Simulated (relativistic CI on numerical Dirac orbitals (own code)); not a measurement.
```
atom Fe  Z=26  charge=3  electrons=23
nucleus A=56  rms_radius_fm=3.7377
hamiltonian dirac-coulomb  breit=on  qed=on  c_scale=1
orbitals kli  potential=per-configuration
slater_scale 0.7
correlation none
mixing on
configurations
  [Ar] 3d5
  [Ne] 3s2 3p5 3d6
end
absorption M2,3 T=10 lorentz=0.8 gauss=0.3
crystal_field Td 10Dq=-11050
```

Multiplet model: relativistic Dirac–Coulomb–Breit theory, one configuration a step, Slater integrals scaled by 0.7, 10 K, Voigt broadening (Lorentzian 0.8 eV, Gaussian 0.3 eV full widths), computed with a radial Dirac CI code. Dichroism is for the ground state at zero temperature, magnetised by an exchange field of 10 meV on Sz.

The M₂,₃ X-ray absorption spectrum that results, with the strongest transitions as sticks:

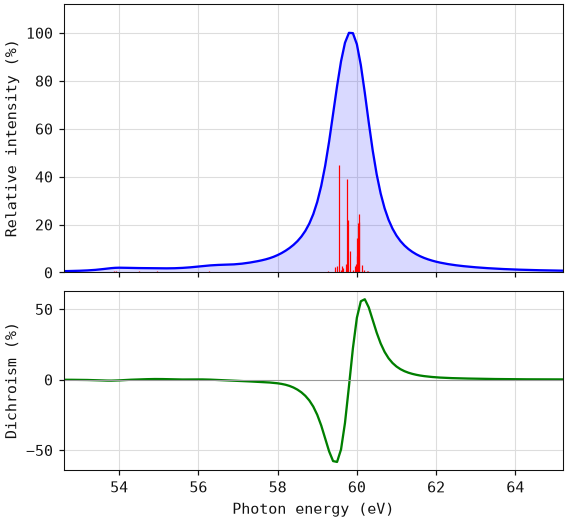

The main maxima lie at 59.8 eV (100), heights in % of the largest; the centroid is at 59.7 eV. The ground state has S = 2.50. The circular dichroism (Δm = −1 less Δm = +1) is largest at 59.5 eV, −58 % of the isotropic maximum. The magnetised ground state has ⟨Lz⟩ = 0.00 and ⟨Sz⟩ = −2.50.

Limits of the model: free-ion energies, so absolute edge positions are off by a few eV from solids; core and valence shell share one n, so the strongest features autoionise and are far broader and can lie several eV off in experiment.
